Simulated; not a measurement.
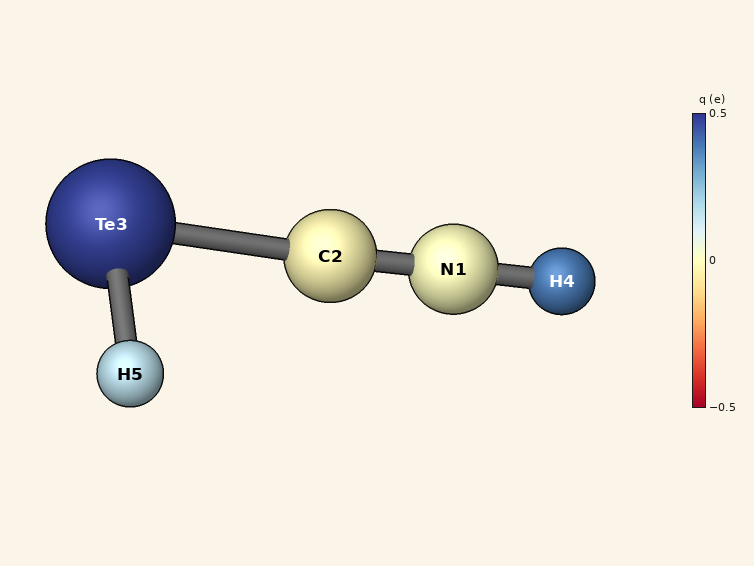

Atoms are coloured by their Mulliken charges. Charge +1, singlet. The geometry was computed by an optimisation with PBE0-D4/def2-TZVP. No frequency run is at hand to confirm it as a minimum. Method: RKS PBE0-D4/def2-TZVP, core potentials on Te.

List the Mulliken charges.

```json
{"atom": "N1", "value (e)": "0.00"}
{"atom": "C2", "value (e)": "−0.02"}
{"atom": "Te3", "value (e)": "0.48"}
{"atom": "H4", "value (e)": "0.38"}
{"atom": "H5", "value (e)": "0.16"}
```

Mulliken values depend strongly on the basis set and can even reverse the polarity of a bond.

Cost: the PBE0-D4/def2-TZVP relaxation behind this (5 atoms in its input) took 15 s (wall time) on 2 threads of Intel Xeon. The host was shared, and the program was a development build.
